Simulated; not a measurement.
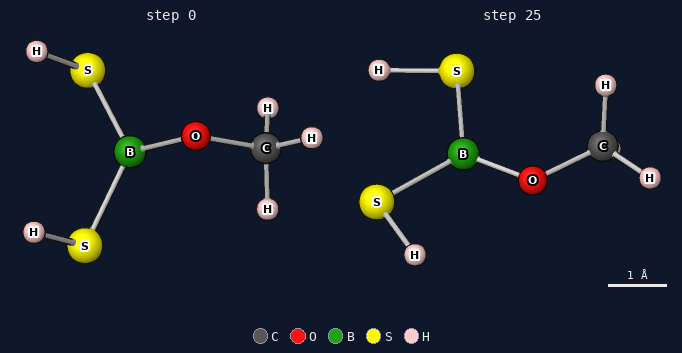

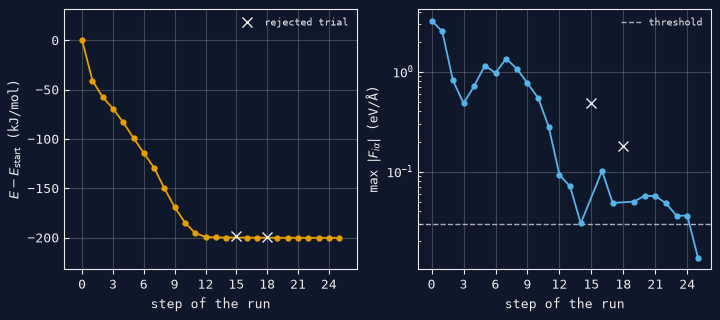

First and last geometry of a relaxation of CH$_{5}$BOS$_{2}$ (coarse preliminary run), with the history of the run. Style: ball-and-stick. Shown at a tilt.

The start comes from a force field.

The calculation used RKS PBE-D4/def2-SVP. Settings: force threshold 0.03 eV/Å; at most 200 steps.

### Did the run converge, and what did it change?

It converged. Over 23 accepted moves (25 points after the start) the energy falls by 200.2 kJ/mol. The largest force component goes from 3.2 to 0.014 eV/Å. The line search rejected the trial steps at points 15, 18 of the run, counted from 0. An S atom moves most after the best rigid fit: 1.35 Å. Largest moves by element: S 1.35 Å, H 1.33 Å, O 0.85 Å, B 0.22 Å, C 0.10 Å. Near-neighbour distances that change, for instance: B–O 1.494 → 1.363 Å, C–H 1.031 → 1.107 Å, H–S 1.431 → 1.361 Å, B–S 1.886 → 1.836 Å. Among the angles between lasting bonds that change: C–O–B 110.4° → 122.5°, B–S–H 91.3° → 95.9°, B–S–H 98.0° → 94.6°. Among other motions, groups turn about B–S by about 90°, B–O by about 90°, B–S by about 90°.

Run time: the run behind this (10 atoms in its input) took 21 s on 4 threads of Intel Xeon Platinum 8488C. Command: `dft run in.yaml --threads 4 --pin off --events-out ev --progress --plain --max-ram 10444MiB`. The host was shared, and the program was a development build.
